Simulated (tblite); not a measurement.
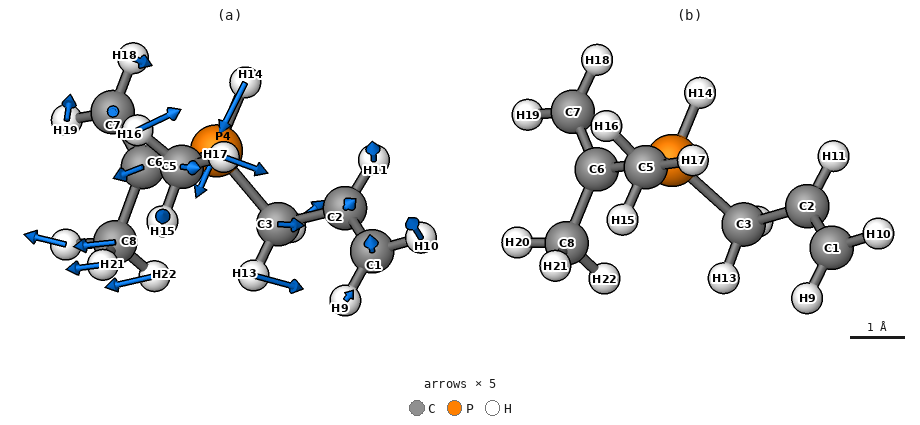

The structure of C7H14P (charge +1) before (left) and after (right) a relaxation, at one scale. The blue arrows give the displacements, 5 times their true length.

A ball-and-stick model, seen at a tilt.

Computed with GFN2-xTB geometry optimisation, gas phase (tblite 0.8.0). 

Q: Summarise the run.

A: After 82 geometry steps the energy has fallen by 7.27 kcal/mol. An H atom moves most after the best rigid fit: 0.23 Å. Largest moves by element: H 0.23 Å, P 0.20 Å, C 0.17 Å. Among the contacts that change: C–P 1.764 → 1.809 Å, C–C 1.352 → 1.320 Å, H–P 1.407 → 1.380 Å, C–P 1.790 → 1.806 Å. Bond angles that change, for instance: C–P–H 115.9° → 107.1°, C–P–C 105.6° → 113.5°, C–P–C 104.1° → 112.0°. The run took 0.36 s on 1 thread of AMD EPYC 9R45, with other jobs on the host.
